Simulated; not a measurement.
Molecular dynamics, with input and output: C$_{5}$H$_{16}$N$_{2}$Si (part 1 of 2)

- system: C$_{5}$H$_{16}$N$_{2}$Si
- method: RKS PBE0/6-31G

It belongs to a series of runs on one base structure; here: dynamics from the start. Figures and captions count atoms from 1; the log counts them from 0 in places.

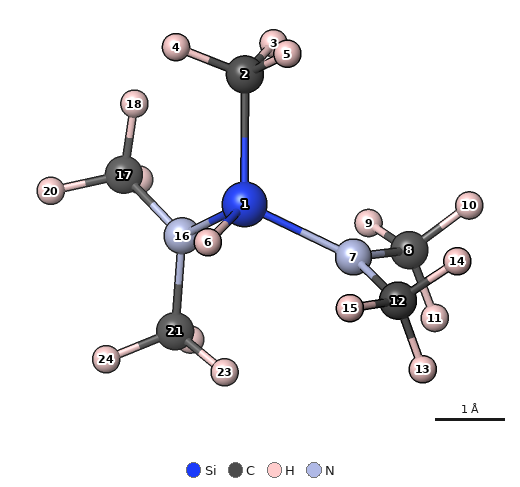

Figure 1. The starting structure (ball-and-stick view, seen at a tilt; atoms are numbered from 1 in the order of the input). Bond lengths as drawn: C–H 1.09 to 1.10 Å, C–N 1.45 Å, C–Si 1.90 Å, H–Si 1.52 Å and N–Si 1.77 Å.

**Input file**
```yaml
crystal:
  periodic: [false, false, false]
  atoms:
    - { symbol: Si, position_ang: [-0.101263, 0.009501, 0.148665] }
    - { symbol: C, position_ang: [-0.315646, -0.027286, 2.039682] }
    - { symbol: H, position_ang: [-1.371954, -0.067759, 2.325106] }
    - { symbol: H, position_ang: [0.201676, -0.882072, 2.488235] }
    - { symbol: H, position_ang: [0.114718, 0.887608, 2.460576] }
    - { symbol: H, position_ang: [1.377158, 0.122647, -0.164266] }
    - { symbol: "N", position_ang: [-0.766045, 1.430538, -0.673928] }
    - { symbol: C, position_ang: [-2.198106, 1.636881, -0.799184] }
    - { symbol: H, position_ang: [-2.732724, 0.720966, -0.528338] }
    - { symbol: H, position_ang: [-2.561338, 2.456377, -0.156995] }
    - { symbol: H, position_ang: [-2.467411, 1.885829, -1.83755] }
    - { symbol: C, position_ang: [0.049481, 2.538268, -1.134403] }
    - { symbol: H, position_ang: [-0.186875, 2.79174, -2.179949] }
    - { symbol: H, position_ang: [-0.102778, 3.449558, -0.532378] }
    - { symbol: H, position_ang: [1.110708, 2.275197, -1.083571] }
    - { symbol: "N", position_ang: [-0.904738, -1.421217, -0.517605] }
    - { symbol: C, position_ang: [-1.351551, -2.561564, 0.260315] }
    - { symbol: H, position_ang: [-1.320539, -2.34003, 1.329793] }
    - { symbol: H, position_ang: [-2.388978, -2.827255, 0.003381] }
    - { symbol: H, position_ang: [-0.729806, -3.45477, 0.081362] }
    - { symbol: C, position_ang: [-0.97906, -1.618827, -1.956128] }
    - { symbol: H, position_ang: [-2.003374, -1.882798, -2.260804] }
    - { symbol: H, position_ang: [-0.70468, -0.696243, -2.475789] }
    - { symbol: H, position_ang: [-0.310576, -2.425392, -2.299729] }
basis:
  gaussian: { orbitals: "6-31G" }
hamiltonian:
  xc: pbe0
md:
  timestep: 1.0
  n_steps: 150
  ensemble: nve
  temperature: 1000.0
  initial_velocities: maxwell_boltzmann
  seed: 114078
```

Hardware: 2 threads of Intel Xeon (Sapphire Rapids), 32 GiB of memory available, shared host.

Launch command:
```bash
dft run input.yaml --threads 2 --pin off --max-ram 3072MiB --backend cpu --events-out ev --progress --plain --runs-dir out
```

**Output**
```
Engine: dft, x86_64-unknown-linux-gnu
Functional definition: PBE0
  parameter a = 0.25
  parameter kappa = 0.804
  parameter beta = 0.06672455060314922
  exchange = (1 - a)*pbe_x(kappa = kappa, mu = beta*pi^2/3) + a*exact_x
  correlation = pbe_c(beta = beta)
1678 factors; integrals over basis functions are off by at most 1.6e-4 eV
mean field evaluation 1: about -16275.3764 eV, gradient 7.2e1 eV
mean field evaluation 2: about -16267.7472 eV, gradient 9.0e1 eV
mean field evaluation 4: about -16287.3117 eV, gradient 2.9e0 eV
mean field evaluation 8: about -16287.3197 eV, gradient 1.6e-1 eV
mean field evaluation 16: about -16287.3198 eV, gradient 3.6e-5 eV
mean field -16287.31977358 eV, -598.5479617373 hartree, gradient 3.6e-5 eV, S^2 0.000000; 0 other end points of the search recorded, 0 dependent functions left out
the calculation of the forces begins
reference -16287.31979822 eV, -598.5479626427 hartree; 37, 37 occupied and 71, 71 virtual orbitals, 1678 factors
md step     0: t =     0.00 fs  T =  1000.0 K  F+E_penalty+E_count = -16287.31977358 eV  E_kin = 2.843720 eV  conserved = -16284.47605361 eV  (26 SCF iters)
these checks for a lower state are left out or cut short: starts, cluster_reference, orbital_swaps, neighbouring_geometries, increment
1678 factors; integrals over basis functions are off by at most 1.6e-4 eV
mean field -16287.04583752 eV, -598.5378947728 hartree, gradient 6.0e-5 eV, S^2 0.000000; 0 other end points of the search recorded, 0 dependent functions left out
the calculation of the forces begins
reference -16287.04586224 eV, -598.5378956812 hartree; 37, 37 occupied and 71, 71 virtual orbitals, 1678 factors
md step     1: t =     1.00 fs  T =   911.2 K  F+E_penalty+E_count = -16287.04583752 eV  E_kin = 2.591178 eV  conserved = -16284.45465927 eV  (25 SCF iters)
[... from here on the SCF iterations and repeated set-up lines of each step are left out, up to the last step ...]
md step     2: t =     2.00 fs  T =   728.2 K  F+E_penalty+E_count = -16286.49597618 eV  E_kin = 2.070722 eV  conserved = -16284.42525382 eV  (25 SCF iters)
md step     3: t =     3.00 fs  T =   593.9 K  F+E_penalty+E_count = -16286.10539383 eV  E_kin = 1.688875 eV  conserved = -16284.41651865 eV  (25 SCF iters)
md step     4: t =     4.00 fs  T =   560.8 K  F+E_penalty+E_count = -16286.02127045 eV  E_kin = 1.594864 eV  conserved = -16284.42640636 eV  (24 SCF iters)
md step     5: t =     5.00 fs  T =   583.3 K  F+E_penalty+E_count = -16286.09979482 eV  E_kin = 1.658824 eV  conserved = -16284.44097110 eV  (25 SCF iters)
md step     6: t =     6.00 fs  T =   580.8 K  F+E_penalty+E_count = -16286.10689844 eV  E_kin = 1.651758 eV  conserved = -16284.45514001 eV  (25 SCF iters)
md step     7: t =     7.00 fs  T =   494.2 K  F+E_penalty+E_count = -16285.85396831 eV  E_kin = 1.405357 eV  conserved = -16284.44861105 eV  (25 SCF iters)
md step     8: t =     8.00 fs  T =   382.1 K  F+E_penalty+E_count = -16285.49747857 eV  E_kin = 1.086664 eV  conserved = -16284.41081469 eV  (24 SCF iters)
md step     9: t =     9.00 fs  T =   408.2 K  F+E_penalty+E_count = -16285.57026865 eV  E_kin = 1.160773 eV  conserved = -16284.40949560 eV  (24 SCF iters)
md step    10: t =    10.00 fs  T =   570.4 K  F+E_penalty+E_count = -16286.07733827 eV  E_kin = 1.622197 eV  conserved = -16284.45514118 eV  (25 SCF iters)
md step    11: t =    11.00 fs  T =   671.5 K  F+E_penalty+E_count = -16286.38017562 eV  E_kin = 1.909439 eV  conserved = -16284.47073636 eV  (25 SCF iters)
md step    12: t =    12.00 fs  T =   616.6 K  F+E_penalty+E_count = -16286.20423623 eV  E_kin = 1.753437 eV  conserved = -16284.45079916 eV  (25 SCF iters)
md step    13: t =    13.00 fs  T =   491.4 K  F+E_penalty+E_count = -16285.82166084 eV  E_kin = 1.397299 eV  conserved = -16284.42436138 eV  (25 SCF iters)
md step    14: t =    14.00 fs  T =   424.6 K  F+E_penalty+E_count = -16285.62444989 eV  E_kin = 1.207448 eV  conserved = -16284.41700169 eV  (24 SCF iters)
md step    15: t =    15.00 fs  T =   458.8 K  F+E_penalty+E_count = -16285.73298161 eV  E_kin = 1.304581 eV  conserved = -16284.42840057 eV  (24 SCF iters)
md step    16: t =    16.00 fs  T =   539.6 K  F+E_penalty+E_count = -16285.97878984 eV  E_kin = 1.534536 eV  conserved = -16284.44425350 eV  (25 SCF iters)
md step    17: t =    17.00 fs  T =   580.8 K  F+E_penalty+E_count = -16286.10929721 eV  E_kin = 1.651540 eV  conserved = -16284.45775748 eV  (25 SCF iters)
md step    18: t =    18.00 fs  T =   526.3 K  F+E_penalty+E_count = -16285.94588647 eV  E_kin = 1.496781 eV  conserved = -16284.44910546 eV  (25 SCF iters)
md step    19: t =    19.00 fs  T =   438.7 K  F+E_penalty+E_count = -16285.66315748 eV  E_kin = 1.247616 eV  conserved = -16284.41554195 eV  (25 SCF iters)
md step    20: t =    20.00 fs  T =   462.8 K  F+E_penalty+E_count = -16285.73191680 eV  E_kin = 1.316055 eV  conserved = -16284.41586223 eV  (26 SCF iters)
md step    21: t =    21.00 fs  T =   594.2 K  F+E_penalty+E_count = -16286.14213194 eV  E_kin = 1.689715 eV  conserved = -16284.45241683 eV  (25 SCF iters)
md step    22: t =    22.00 fs  T =   670.2 K  F+E_penalty+E_count = -16286.37257031 eV  E_kin = 1.906001 eV  conserved = -16284.46656917 eV  (25 SCF iters)
md step    23: t =    23.00 fs  T =   610.1 K  F+E_penalty+E_count = -16286.18328803 eV  E_kin = 1.734838 eV  conserved = -16284.44845035 eV  (25 SCF iters)
md step    24: t =    24.00 fs  T =   491.2 K  F+E_penalty+E_count = -16285.82046301 eV  E_kin = 1.396821 eV  conserved = -16284.42364212 eV  (25 SCF iters)
md step    25: t =    25.00 fs  T =   430.7 K  F+E_penalty+E_count = -16285.64391347 eV  E_kin = 1.224842 eV  conserved = -16284.41907144 eV  (24 SCF iters)
md step    26: t =    26.00 fs  T =   459.3 K  F+E_penalty+E_count = -16285.73638418 eV  E_kin = 1.306247 eV  conserved = -16284.43013708 eV  (25 SCF iters)
md step    27: t =    27.00 fs  T =   523.7 K  F+E_penalty+E_count = -16285.93372367 eV  E_kin = 1.489133 eV  conserved = -16284.44459022 eV  (25 SCF iters)
md step    28: t =    28.00 fs  T =   546.3 K  F+E_penalty+E_count = -16286.00974332 eV  E_kin = 1.553387 eV  conserved = -16284.45635679 eV  (25 SCF iters)
md step    29: t =    29.00 fs  T =   483.4 K  F+E_penalty+E_count = -16285.82014611 eV  E_kin = 1.374607 eV  conserved = -16284.44553941 eV  (25 SCF iters)
md step    30: t =    30.00 fs  T =   403.8 K  F+E_penalty+E_count = -16285.56546527 eV  E_kin = 1.148294 eV  conserved = -16284.41717113 eV  (25 SCF iters)
md step    31: t =    31.00 fs  T =   428.2 K  F+E_penalty+E_count = -16285.64218205 eV  E_kin = 1.217739 eV  conserved = -16284.42444294 eV  (25 SCF iters)
md step    32: t =    32.00 fs  T =   524.4 K  F+E_penalty+E_count = -16285.94782166 eV  E_kin = 1.491215 eV  conserved = -16284.45660710 eV  (25 SCF iters)
md step    33: t =    33.00 fs  T =   547.5 K  F+E_penalty+E_count = -16286.01898380 eV  E_kin = 1.557053 eV  conserved = -16284.46193059 eV  (25 SCF iters)
md step    34: t =    34.00 fs  T =   459.9 K  F+E_penalty+E_count = -16285.74765999 eV  E_kin = 1.307926 eV  conserved = -16284.43973371 eV  (25 SCF iters)
md step    35: t =    35.00 fs  T =   357.7 K  F+E_penalty+E_count = -16285.43853430 eV  E_kin = 1.017142 eV  conserved = -16284.42139261 eV  (24 SCF iters)
md step    36: t =    36.00 fs  T =   329.8 K  F+E_penalty+E_count = -16285.36101444 eV  E_kin = 0.937945 eV  conserved = -16284.42306936 eV  (25 SCF iters)
md step    37: t =    37.00 fs  T =   377.5 K  F+E_penalty+E_count = -16285.50490155 eV  E_kin = 1.073593 eV  conserved = -16284.43130834 eV  (25 SCF iters)
md step    38: t =    38.00 fs  T =   454.1 K  F+E_penalty+E_count = -16285.73393150 eV  E_kin = 1.291428 eV  conserved = -16284.44250307 eV  (25 SCF iters)
md step    39: t =    39.00 fs  T =   500.9 K  F+E_penalty+E_count = -16285.87556347 eV  E_kin = 1.424356 eV  conserved = -16284.45120699 eV  (25 SCF iters)
md step    40: t =    40.00 fs  T =   489.0 K  F+E_penalty+E_count = -16285.83140761 eV  E_kin = 1.390660 eV  conserved = -16284.44074740 eV  (25 SCF iters)
md step    41: t =    41.00 fs  T =   475.3 K  F+E_penalty+E_count = -16285.77628366 eV  E_kin = 1.351673 eV  conserved = -16284.42461106 eV  (26 SCF iters)
md step    42: t =    42.00 fs  T =   528.7 K  F+E_penalty+E_count = -16285.93790946 eV  E_kin = 1.503509 eV  conserved = -16284.43440045 eV  (25 SCF iters)
md step    43: t =    43.00 fs  T =   608.4 K  F+E_penalty+E_count = -16286.18398019 eV  E_kin = 1.730071 eV  conserved = -16284.45390938 eV  (25 SCF iters)
md step    44: t =    44.00 fs  T =   622.0 K  F+E_penalty+E_count = -16286.22467086 eV  E_kin = 1.768777 eV  conserved = -16284.45589391 eV  (25 SCF iters)
md step    45: t =    45.00 fs  T =   554.0 K  F+E_penalty+E_count = -16286.01494420 eV  E_kin = 1.575342 eV  conserved = -16284.43960205 eV  (25 SCF iters)
md step    46: t =    46.00 fs  T =   473.2 K  F+E_penalty+E_count = -16285.77364437 eV  E_kin = 1.345732 eV  conserved = -16284.42791199 eV  (25 SCF iters)
md step    47: t =    47.00 fs  T =   438.4 K  F+E_penalty+E_count = -16285.67427141 eV  E_kin = 1.246704 eV  conserved = -16284.42756770 eV  (25 SCF iters)
md step    48: t =    48.00 fs  T =   454.5 K  F+E_penalty+E_count = -16285.72484166 eV  E_kin = 1.292397 eV  conserved = -16284.43244418 eV  (24 SCF iters)
md step    49: t =    49.00 fs  T =   491.1 K  F+E_penalty+E_count = -16285.83918224 eV  E_kin = 1.396490 eV  conserved = -16284.44269190 eV  (24 SCF iters)
md step    50: t =    50.00 fs  T =   499.8 K  F+E_penalty+E_count = -16285.86963662 eV  E_kin = 1.421407 eV  conserved = -16284.44822962 eV  (25 SCF iters)
md step    51: t =    51.00 fs  T =   466.3 K  F+E_penalty+E_count = -16285.76317485 eV  E_kin = 1.325980 eV  conserved = -16284.43719475 eV  (25 SCF iters)
md step    52: t =    52.00 fs  T =   443.8 K  F+E_penalty+E_count = -16285.69148248 eV  E_kin = 1.262013 eV  conserved = -16284.42946959 eV  (23 SCF iters)
md step    53: t =    53.00 fs  T =   468.8 K  F+E_penalty+E_count = -16285.77247350 eV  E_kin = 1.333023 eV  conserved = -16284.43945045 eV  (25 SCF iters)
md step    54: t =    54.00 fs  T =   501.5 K  F+E_penalty+E_count = -16285.87429461 eV  E_kin = 1.426062 eV  conserved = -16284.44823234 eV  (25 SCF iters)
md step    55: t =    55.00 fs  T =   492.2 K  F+E_penalty+E_count = -16285.84843925 eV  E_kin = 1.399627 eV  conserved = -16284.44881243 eV  (25 SCF iters)
md step    56: t =    56.00 fs  T =   434.4 K  F+E_penalty+E_count = -16285.67493746 eV  E_kin = 1.235386 eV  conserved = -16284.43955113 eV  (25 SCF iters)
md step    57: t =    57.00 fs  T =   367.6 K  F+E_penalty+E_count = -16285.47584625 eV  E_kin = 1.045223 eV  conserved = -16284.43062337 eV  (25 SCF iters)
md step    58: t =    58.00 fs  T =   334.1 K  F+E_penalty+E_count = -16285.37847010 eV  E_kin = 0.950208 eV  conserved = -16284.42826171 eV  (25 SCF iters)
md step    59: t =    59.00 fs  T =   346.4 K  F+E_penalty+E_count = -16285.41685902 eV  E_kin = 0.985173 eV  conserved = -16284.43168598 eV  (25 SCF iters)
md step    60: t =    60.00 fs  T =   386.1 K  F+E_penalty+E_count = -16285.53683743 eV  E_kin = 1.097997 eV  conserved = -16284.43884057 eV  (25 SCF iters)
md step    61: t =    61.00 fs  T =   423.4 K  F+E_penalty+E_count = -16285.64448351 eV  E_kin = 1.204151 eV  conserved = -16284.44033291 eV  (25 SCF iters)
md step    62: t =    62.00 fs  T =   454.6 K  F+E_penalty+E_count = -16285.72995734 eV  E_kin = 1.292813 eV  conserved = -16284.43714443 eV  (27 SCF iters)
md step    63: t =    63.00 fs  T =   492.5 K  F+E_penalty+E_count = -16285.84162101 eV  E_kin = 1.400425 eV  conserved = -16284.44119613 eV  (25 SCF iters)
md step    64: t =    64.00 fs  T =   525.8 K  F+E_penalty+E_count = -16285.93910824 eV  E_kin = 1.495346 eV  conserved = -16284.44376214 eV  (25 SCF iters)
md step    65: t =    65.00 fs  T =   544.8 K  F+E_penalty+E_count = -16285.99027770 eV  E_kin = 1.549324 eV  conserved = -16284.44095359 eV  (25 SCF iters)
md step    66: t =    66.00 fs  T =   552.6 K  F+E_penalty+E_count = -16286.01561384 eV  E_kin = 1.571580 eV  conserved = -16284.44403404 eV  (24 SCF iters)
md step    67: t =    67.00 fs  T =   538.3 K  F+E_penalty+E_count = -16285.97380107 eV  E_kin = 1.530649 eV  conserved = -16284.44315158 eV  (25 SCF iters)
md step    68: t =    68.00 fs  T =   501.7 K  F+E_penalty+E_count = -16285.86432067 eV  E_kin = 1.426629 eV  conserved = -16284.43769195 eV  (25 SCF iters)
md step    69: t =    69.00 fs  T =   465.4 K  F+E_penalty+E_count = -16285.75579497 eV  E_kin = 1.323474 eV  conserved = -16284.43232075 eV  (25 SCF iters)
md step    70: t =    70.00 fs  T =   452.9 K  F+E_penalty+E_count = -16285.71989043 eV  E_kin = 1.288005 eV  conserved = -16284.43188510 eV  (24 SCF iters)
md step    71: t =    71.00 fs  T =   467.9 K  F+E_penalty+E_count = -16285.76553558 eV  E_kin = 1.330515 eV  conserved = -16284.43502018 eV  (25 SCF iters)
md step    72: t =    72.00 fs  T =   499.9 K  F+E_penalty+E_count = -16285.85769182 eV  E_kin = 1.421491 eV  conserved = -16284.43620065 eV  (25 SCF iters)
md step    73: t =    73.00 fs  T =   541.7 K  F+E_penalty+E_count = -16285.98047634 eV  E_kin = 1.540530 eV  conserved = -16284.43994602 eV  (25 SCF iters)
md step    74: t =    74.00 fs  T =   574.7 K  F+E_penalty+E_count = -16286.08188698 eV  E_kin = 1.634272 eV  conserved = -16284.44761523 eV  (25 SCF iters)
md step    75: t =    75.00 fs  T =   571.7 K  F+E_penalty+E_count = -16286.07038166 eV  E_kin = 1.625800 eV  conserved = -16284.44458185 eV  (25 SCF iters)
md step    76: t =    76.00 fs  T =   548.9 K  F+E_penalty+E_count = -16285.99565819 eV  E_kin = 1.561005 eV  conserved = -16284.43465350 eV  (25 SCF iters)
md step    77: t =    77.00 fs  T =   542.5 K  F+E_penalty+E_count = -16285.98177126 eV  E_kin = 1.542640 eV  conserved = -16284.43913174 eV  (24 SCF iters)
md step    78: t =    78.00 fs  T =   536.3 K  F+E_penalty+E_count = -16285.97008841 eV  E_kin = 1.525184 eV  conserved = -16284.44490400 eV  (24 SCF iters)
md step    79: t =    79.00 fs  T =   503.3 K  F+E_penalty+E_count = -16285.87068685 eV  E_kin = 1.431272 eV  conserved = -16284.43941436 eV  (24 SCF iters)
md step    80: t =    80.00 fs  T =   461.6 K  F+E_penalty+E_count = -16285.74413144 eV  E_kin = 1.312755 eV  conserved = -16284.43137679 eV  (25 SCF iters)
md step    81: t =    81.00 fs  T =   446.8 K  F+E_penalty+E_count = -16285.70033736 eV  E_kin = 1.270684 eV  conserved = -16284.42965325 eV  (25 SCF iters)
md step    82: t =    82.00 fs  T =   471.7 K  F+E_penalty+E_count = -16285.77283739 eV  E_kin = 1.341356 eV  conserved = -16284.43148111 eV  (25 SCF iters)
md step    83: t =    83.00 fs  T =   529.7 K  F+E_penalty+E_count = -16285.94098637 eV  E_kin = 1.506232 eV  conserved = -16284.43475458 eV  (25 SCF iters)
md step    84: t =    84.00 fs  T =   601.2 K  F+E_penalty+E_count = -16286.15250813 eV  E_kin = 1.709515 eV  conserved = -16284.44299303 eV  (27 SCF iters)
md step    85: t =    85.00 fs  T =   645.8 K  F+E_penalty+E_count = -16286.28746456 eV  E_kin = 1.836502 eV  conserved = -16284.45096267 eV  (25 SCF iters)
md step    86: t =    86.00 fs  T =   635.2 K  F+E_penalty+E_count = -16286.24911964 eV  E_kin = 1.806331 eV  conserved = -16284.44278887 eV  (25 SCF iters)
md step    87: t =    87.00 fs  T =   607.1 K  F+E_penalty+E_count = -16286.15753695 eV  E_kin = 1.726361 eV  conserved = -16284.43117580 eV  (25 SCF iters)
md step    88: t =    88.00 fs  T =   604.6 K  F+E_penalty+E_count = -16286.16031192 eV  E_kin = 1.719228 eV  conserved = -16284.44108428 eV  (25 SCF iters)
md step    89: t =    89.00 fs  T =   591.5 K  F+E_penalty+E_count = -16286.13060075 eV  E_kin = 1.682075 eV  conserved = -16284.44852568 eV  (25 SCF iters)
md step    90: t =    90.00 fs  T =   533.5 K  F+E_penalty+E_count = -16285.95642927 eV  E_kin = 1.517012 eV  conserved = -16284.43941679 eV  (25 SCF iters)
md step    91: t =    91.00 fs  T =   463.9 K  F+E_penalty+E_count = -16285.74908615 eV  E_kin = 1.319222 eV  conserved = -16284.42986433 eV  (25 SCF iters)
md step    92: t =    92.00 fs  T =   428.5 K  F+E_penalty+E_count = -16285.64703451 eV  E_kin = 1.218591 eV  conserved = -16284.42844320 eV  (25 SCF iters)
md step    93: t =    93.00 fs  T =   439.3 K  F+E_penalty+E_count = -16285.68081727 eV  E_kin = 1.249323 eV  conserved = -16284.43149406 eV  (25 SCF iters)
md step    94: t =    94.00 fs  T =   482.1 K  F+E_penalty+E_count = -16285.80817463 eV  E_kin = 1.370937 eV  conserved = -16284.43723789 eV  (24 SCF iters)
md step    95: t =    95.00 fs  T =   526.1 K  F+E_penalty+E_count = -16285.94209659 eV  E_kin = 1.496078 eV  conserved = -16284.44601897 eV  (25 SCF iters)
md step    96: t =    96.00 fs  T =   532.1 K  F+E_penalty+E_count = -16285.96258108 eV  E_kin = 1.513283 eV  conserved = -16284.44929855 eV  (25 SCF iters)
md step    97: t =    97.00 fs  T =   496.9 K  F+E_penalty+E_count = -16285.84896432 eV  E_kin = 1.412960 eV  conserved = -16284.43600413 eV  (25 SCF iters)
md step    98: t =    98.00 fs  T =   479.9 K  F+E_penalty+E_count = -16285.79315996 eV  E_kin = 1.364614 eV  conserved = -16284.42854613 eV  (24 SCF iters)
md step    99: t =    99.00 fs  T =   508.4 K  F+E_penalty+E_count = -16285.88900294 eV  E_kin = 1.445733 eV  conserved = -16284.44326982 eV  (25 SCF iters)
md step   100: t =   100.00 fs  T =   522.9 K  F+E_penalty+E_count = -16285.93639603 eV  E_kin = 1.487028 eV  conserved = -16284.44936765 eV  (25 SCF iters)
md step   101: t =   101.00 fs  T =   489.1 K  F+E_penalty+E_count = -16285.82997895 eV  E_kin = 1.390959 eV  conserved = -16284.43902001 eV  (25 SCF iters)
md step   102: t =   102.00 fs  T =   446.3 K  F+E_penalty+E_count = -16285.69857570 eV  E_kin = 1.269093 eV  conserved = -16284.42948271 eV  (25 SCF iters)
md step   103: t =   103.00 fs  T =   442.4 K  F+E_penalty+E_count = -16285.68507693 eV  E_kin = 1.258182 eV  conserved = -16284.42689455 eV  (25 SCF iters)
md step   104: t =   104.00 fs  T =   492.0 K  F+E_penalty+E_count = -16285.83126578 eV  E_kin = 1.399150 eV  conserved = -16284.43211531 eV  (25 SCF iters)
md step   105: t =   105.00 fs  T =   567.1 K  F+E_penalty+E_count = -16286.05620729 eV  E_kin = 1.612623 eV  conserved = -16284.44358460 eV  (25 SCF iters)
md step   106: t =   106.00 fs  T =   613.6 K  F+E_penalty+E_count = -16286.19523760 eV  E_kin = 1.744808 eV  conserved = -16284.45042930 eV  (26 SCF iters)
md step   107: t =   107.00 fs  T =   600.8 K  F+E_penalty+E_count = -16286.15486674 eV  E_kin = 1.708366 eV  conserved = -16284.44650114 eV  (25 SCF iters)
md step   108: t =   108.00 fs  T =   552.5 K  F+E_penalty+E_count = -16286.00659763 eV  E_kin = 1.571092 eV  conserved = -16284.43550613 eV  (25 SCF iters)
md step   109: t =   109.00 fs  T =   524.1 K  F+E_penalty+E_count = -16285.92097339 eV  E_kin = 1.490496 eV  conserved = -16284.43047716 eV  (25 SCF iters)
md step   110: t =   110.00 fs  T =   535.5 K  F+E_penalty+E_count = -16285.96411934 eV  E_kin = 1.522922 eV  conserved = -16284.44119748 eV  (25 SCF iters)
md step   111: t =   111.00 fs  T =   539.8 K  F+E_penalty+E_count = -16285.98271206 eV  E_kin = 1.535045 eV  conserved = -16284.44766663 eV  (25 SCF iters)
```

Run time: the PBE0/6-31G dynamics run behind this (24 atoms in its input) took 14 min of wall time on 2 threads of Intel Xeon Platinum 8488C (Sapphire Rapids). The machine was shared, and the program was a development build.
